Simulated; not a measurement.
# Into the barrier: Ir/BeO/Ru

The density of states of Ir/BeO/Ru, layer by layer along the current (PBE). Dotted lines bound the barrier, the dashed one is the Fermi level; the scale's end colour stands for higher values too. The parts are Ir fcc (111), BeO wurtzite (0001) and Ru hcp (0001). To fit on one net, parts of the stack are strained in the plane by up to 1.0 %. Spin–orbit coupling is left out. The stack stands between vacuum, so its outermost layers are free surfaces. The barrier is polar; its O face lies on the left electrode.

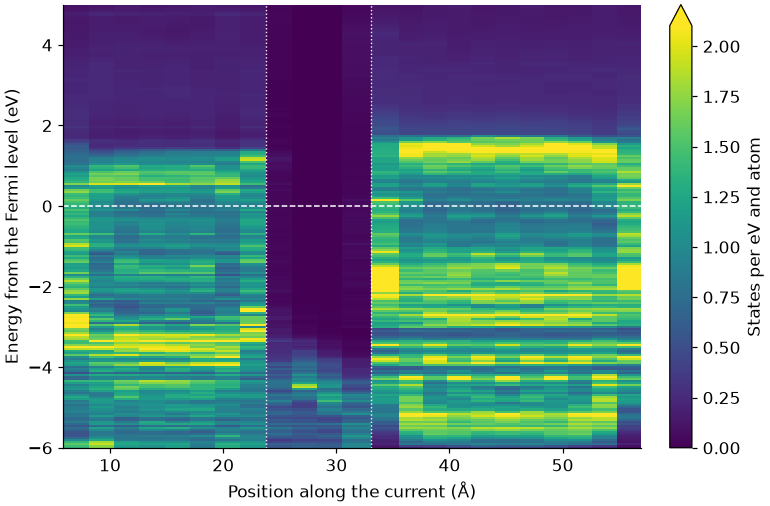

Within 0.15 eV of the Fermi level the layers inside the left electrode have about 0.86 states per eV and atom and those inside the right one 0.67 to 1.0; the barrier's first layer has 0.035 (Be/O), its last one 0.052 (Be/O), and those between them 0.00092 to 0.0020. States of a metal reach a little way into an insulator beside it; here few of them are left in the middle.

Values given without a source come from calculations.

Measured cost: 2.9 min on 4 threads of Arm Neoverse V1, shared host (SCF, transmission and DOS, PBE, Be4Ir8Ru11O4, 27 atoms, k-mesh 12×12×1, cutoff 420 eV).
